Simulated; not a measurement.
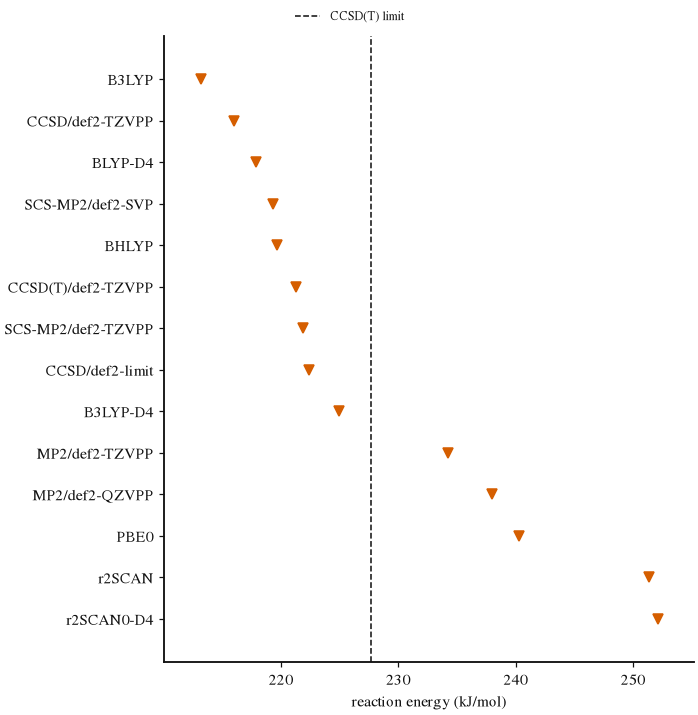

Electronic reaction energy of BSi₂H₆F (F[SiH2]B[SiH3]) → BSiH₄F (B[SiH2]F) + SiH₂ ([SiH2]) [singlet] (SMILES in brackets) at several levels (functionals in def2-TZVPP unless a basis is named), isolated molecules at PBE0-D4 triple-zeta geometries, minima by their frequencies, no zero-point or thermal terms. The line is frozen-core CCSD(T) at the basis limit (MP2 extrapolated from triple and quadruple zeta, plus CCSD(T) less MP2 in a smaller set). No dispersion term is added to B3LYP, BHLYP, PBE0 and r2SCAN. The distance of CCSD/def2-TZVPP, SCS-MP2/def2-SVP, CCSD(T)/def2-TZVPP, SCS-MP2/def2-TZVPP, MP2/def2-TZVPP and MP2/def2-QZVPP to the limit includes basis error. The limit lies 6.3 kJ/mol from CCSD(T)/def2-TZVPP, so the line itself is uncertain by a part of that.

Which level comes closest to the line (CCSD(T) limit), and which misses most?

Answer. Closest B3LYP-D4 (225.0 kJ/mol), against 227.6 kJ/mol; farthest r2SCAN0-D4 (252.1 kJ/mol).

Give the values.

Answer.
| level | kJ/mol | less CCSD(T) limit |
| --- | --- | --- |
| B3LYP | 213.2 | −14.5 |
| CCSD/def2-TZVPP | 216.0 | −11.6 |
| BLYP-D4 | 217.8 | −9.8 |
| SCS-MP2/def2-SVP | 219.3 | −8.3 |
| BHLYP | 219.7 | −8.0 |
| CCSD(T)/def2-TZVPP | 221.3 | −6.3 |
| SCS-MP2/def2-TZVPP | 221.9 | −5.7 |
| CCSD/def2-limit | 222.4 | −5.3 |
| B3LYP-D4 | 225.0 | −2.7 |
| MP2/def2-TZVPP | 234.3 | 6.6 |
| MP2/def2-QZVPP | 238.0 | 10.3 |
| PBE0 | 240.3 | 12.7 |
| r2SCAN | 251.4 | 23.7 |
| r2SCAN0-D4 | 252.1 | 24.5 |
| CCSD(T) limit | 227.6 | 0.0 |

Caveats: one conformer of each flexible molecule.
